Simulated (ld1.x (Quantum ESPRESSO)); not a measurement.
# Strontium: generating and testing a PAW potential

Aim: build the potential from the settings below, then test how well it stands in for the atom: other configurations, scattering, ghost states and the plane-wave cutoff that it needs.

Method: ld1.x (Quantum ESPRESSO) 7.5, PBE, scalar-relativistic.

### Step 1. Starting point

The settings as typed:

```
element                 : strontium (Sr, Z = 38)
type                    : PAW
frozen core             : [Ar] 3d10
valence charge          : 10
reference configuration : 4s2 4p6 4d0 5s1 5p0 (charge +1)
partial waves           : 4s (bound): rcut 2.05, rcutus 2.25 bohr; 5s (bound): rcut 2.05, rcutus 2.25 bohr; 4p (bound): rcut 2.05, rcutus 2.45 bohr; 5p (bound, empty): rcut 2.05, rcutus 2.45 bohr; 4d (bound, empty): rcut 2.05, rcutus 2.75 bohr; 4d channel at -0.15 Ry: rcut 2.05, rcutus 2.75 bohr
local potential         : all-electron potential smoothed inside 1.70 bohr (lloc = -1)
core correction         : Bessel-smoothed model core inside 1.50 bohr
augmentation charge     : PSQ, inside the norm-conserving radii
```

An earlier all-electron run gives the scale for the radii.

All-electron outer shells of the reference configuration (PBE, scalar-relativistic, ld1.x):

```tsv
shell	level (eV)	outermost node (bohr)	outermost maximum (bohr)
3p	-262.56	0.19	0.43
3d	-134.42	–	0.38
4s	-47.23	0.59	1.19
4p	-29.11	0.61	1.33
5s	-8.35	1.64	3.45
4d	-6.79	0.65	1.99
5p	-5.42	1.92	4.26
```

### Step 2. Generation

Contents of Sr.in:

```
 &input
   title='Sr', zed=38., rel=1, dft='PBE', iswitch=3,
   config='[Kr] 4d0 5s1 5p0',
   nld=3, rlderiv=3.00, eminld=-5.0, emaxld=5.0, deld=0.02
 /
 &inputp
   pseudotype=3, lpaw=.true., tm=.true., lloc=-1, rcloc=1.70,
   nlcc=.true., new_core_ps=.true., rcore=1.50,
   which_augfun='PSQ', rmatch_augfun_nc=.true.,
   file_pseudopw='Sr.UPF', file_wfcaegen='ae.wfc', file_wfcncgen='nc.wfc', file_beta='beta', file_chi='chi', file_wfcusgen='us.wfc'
 /
6
4S  1  0   2.00   0.00  2.05  2.25  0.0
5S  2  0   1.00   0.00  2.05  2.25  0.0
4P  2  1   6.00   0.00  2.05  2.45  0.0
5P  3  1   0.00   0.00  2.05  2.45  0.0
4D  3  2   0.00   0.00  2.05  2.75  0.0
4D  3  2   0.00  -0.15  2.05  2.75  0.0
 &test
   configts(1)='4s2 4p6 4d0 5s1 5p0'
 /
```

Run with:

```console
ld1.x < Sr.in > Sr.out
```

Output in Sr.out (without the banner and most projector matrices):

```text
     Program LD1 v.7.5
     --------------------------- All-electron run ----------------------------

     Sr
     scalar relativistic calculation

     atomic number is 38.00
     dft =PBE   lsd =0 sic =0 latt =0  beta=0.20 tr2=1.0E-14
     Exchange-correlation= PBE
                           (   1   4   3   4   0   0   0)
     mesh =1221 r(mesh) = 100.72700 a.u. xmin = -7.00 dx = 0.01250
     1 Ry =  13.60569312 eV, c = 137.03599908

     n l     nl                  e(Ry)          e(Ha)          e(eV)
     1 0     1S 1( 2.00)     -1171.8515      -585.9257    -15943.8517
     2 0     2S 1( 2.00)      -159.0841       -79.5421     -2164.4495
     2 1     2P 1( 6.00)      -141.4051       -70.7025     -1923.9138
     3 0     3S 1( 2.00)       -25.0034       -12.5017      -340.1885
     3 1     3P 1( 6.00)       -19.2979        -9.6490      -262.5617
     4 0     4S 1( 2.00)        -3.4714        -1.7357       -47.2312
     4 1     4P 1( 6.00)        -2.1398        -1.0699       -29.1136
     3 2     3D 1(10.00)        -9.8799        -4.9399      -134.4223
     4 2     4D 1( 0.00)        -0.4990        -0.2495        -6.7897
     5 0     5S 1( 1.00)        -0.6136        -0.3068        -8.3480
     5 1     5P 1( 0.00)        -0.3986        -0.1993        -5.4228

     final scf error:  4.8E-15 reached in  29 iterations

     Etot =   -6358.557701 Ry,   -3179.278851 Ha,  -86512.584789 eV

     Ekin =    6520.645575 Ry,    3260.322787 Ha,   88717.902651 eV
     Encl =  -15296.270640 Ry,   -7648.135320 Ha, -208116.364255 eV
     Eh   =    2626.620654 Ry,    1313.310327 Ha,   35736.994572 eV
     Exc  =    -209.553290 Ry,    -104.776645 Ha,   -2851.117758 eV

     normalization and overlap integrals

     s(1S/1S) =  1.000000  <r> =   0.0392  <r2> =    0.0021  r(max) =   0.0257
     s(2S/2S) =  1.000000  <r> =   0.1725  <r2> =    0.0351  r(max) =   0.1459
     s(2P/2P) =  1.000000  <r> =   0.1504  <r2> =    0.0277  r(max) =   0.1165
     s(3S/3S) =  1.000000  <r> =   0.4920  <r2> =    0.2779  r(max) =   0.4382
     s(3P/3P) =  1.000000  <r> =   0.4985  <r2> =    0.2901  r(max) =   0.4328
     s(4S/4S) =  1.000000  <r> =   1.3555  <r2> =    2.0880  r(max) =   1.1911
     s(4P/4P) =  1.000000  <r> =   1.5609  <r2> =    2.8053  r(max) =   1.3330
     s(3D/3D) =  1.000000  <r> =   0.4983  <r2> =    0.3027  r(max) =   0.3772
     s(4D/4D) =  1.000000  <r> =   2.7986  <r2> =    9.5992  r(max) =   1.9886
     s(5S/5S) =  1.000000  <r> =   3.8975  <r2> =   17.1321  r(max) =   3.4467
     s(5P/5P) =  1.000000  <r> =   4.8853  <r2> =   26.9204  r(max) =   4.2627

     ------------------------ End of All-electron run ------------------------

     --------------------- Generating PAW atomic setup --------------------

      Generating local potential from pseudized AE potential:
      Matching radius rcloc =   1.7000

      Local pseudo, rcloc= 1.712 Estimated cut-off energy=     8.25 Ry

      Computing core charge for nlcc:

       r > 1.51 : true rho core
      Core charge pseudized with two Bessel functions
      Integrated core pseudo-charge :   1.39
      Wfc-us  4S rcutus= 2.253  Estimated cut-off energy=    10.83 Ry
      Wfc-us  5S rcutus= 2.253  Estimated cut-off energy=    22.12 Ry
      Wfc-us  4P rcutus= 2.429  Estimated cut-off energy=    14.31 Ry
      Wfc-us  5P rcutus= 2.429  Estimated cut-off energy=    26.56 Ry
      Wfc-us  4D rcutus= 2.752  Estimated cut-off energy=    14.99 Ry
      Wfc-us  4D rcutus= 2.752  Estimated cut-off energy=    16.46 Ry

     Required augmentation: PSQ   radius:    2.750000

     Q pseudized with Bessel functions
     Expected ecutrho=      97.2173 due to l1=  2   l2=  2

     Estimated PAW energy = -259.700991 Ryd

     The PAW screened D coefficients
     5.29990     3.42279     0.00000     0.00000     0.00000     0.00000
     3.42279     1.86912     0.00000     0.00000     0.00000     0.00000
     0.00000     0.00000     0.28021     0.72960     0.00000     0.00000
     0.00000     0.00000     0.72960     0.38466     0.00000     0.00000
     0.00000     0.00000     0.00000     0.00000    -0.03956    -0.02112
     0.00000     0.00000     0.00000     0.00000    -0.02112    -0.00694

     The PAW descreened D coefficients (US)
     2.50353     0.37947     0.00000     0.00000     0.00000     0.00000
     0.37947    -0.17428     0.00000     0.00000     0.00000     0.00000
     0.00000     0.00000     4.82192     0.12942     0.00000     0.00000
     0.00000     0.00000     0.12942    -0.74361     0.00000     0.00000
     0.00000     0.00000     0.00000     0.00000     0.48164     0.44161
     0.00000     0.00000     0.00000     0.00000     0.44161     0.38018

     ------------------- End of pseudopotential generation -------------------

     [... the all-electron block is printed once more ...]


     Computing logarithmic derivative in   2.98525
     Computing logarithmic derivative in   2.98525
     Computing the partial wave expansion
     R is outside the sphere for l=    0 j= 0.00
     R is outside the sphere for l=    0 j= 0.00
     R is outside the sphere for l=    1 j= 0.00
     R is outside the sphere for l=    1 j= 0.00
     R is outside the sphere for l=    2 j= 0.00
     R is outside the sphere for l=    2 j= 0.00

     ---------------------- Testing the pseudopotential ----------------------

     Sr
     scalar relativistic calculation

     atomic number is 38.00   valence charge is 10.00
     dft = SLA  PW   PBX  PBC   lsd =0 sic =0 latt =0  beta=0.20 tr2=1.0E-14
     mesh =1221 r(mesh) = 100.72700 xmin = -7.00 dx = 0.01250

     n l     nl             e AE (Ry)        e PS (Ry)    De AE-PS (Ry)
     1 0     4S   1( 2.00)       -3.47143       -3.47141       -0.00002
     2 1     4P   1( 6.00)       -2.13981       -2.13979       -0.00002
     3 2     4D   1( 0.00)       -0.49904       -0.49903       -0.00001
     2 0     5S   1( 1.00)       -0.61357       -0.61356       -0.00001
     3 1     5P   1( 0.00)       -0.39857       -0.39856       -0.00000

     eps = 9.6E-15  iter =  4

     Etot =   -6358.557701 Ry,   -3179.278851 Ha,  -86512.584789 eV
     Etotps =  -259.700988 Ry,    -129.850494 Ha,   -3533.411952 eV

     Ekin =      92.977727 Ry,      46.488864 Ha,    1265.026425 eV
     Encl =    -186.257708 Ry,     -93.128854 Ha,   -2534.165214 eV
     Ehrt =      43.132334 Ry,      21.566167 Ha,     586.845304 eV
     Ecxc =    -209.553342 Ry,    -104.776671 Ha,   -2851.118467 eV
     (Ecc =      -1.444946 Ry,      -0.722473 Ha,     -19.659489 eV)

     ---------------------- End of pseudopotential test ----------------------
```

Run time: 1.9 s. Hardware: 1 thread of Neoverse-V2, shared host. This counts the later configuration tests of the new file too.

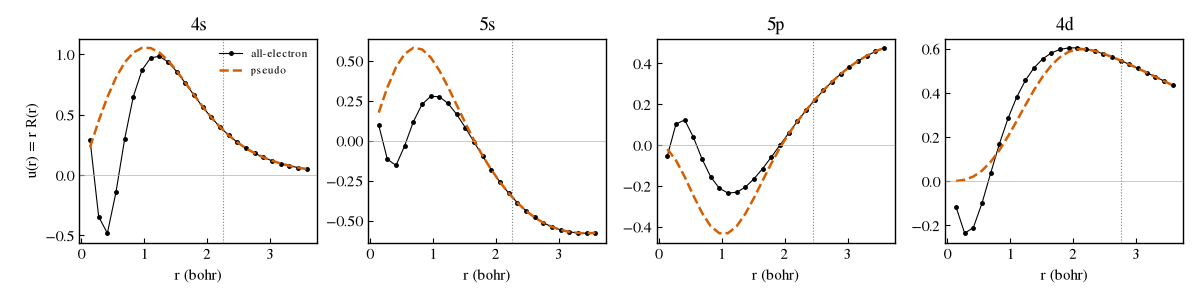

Bound waves of the atom and their pseudo partners (4s, 5s, 5p, 4d), with the matching radii dotted. The curves join 26 sampled radii, too few to resolve the innermost nodes.

(Part 1 of 2 ends here.)
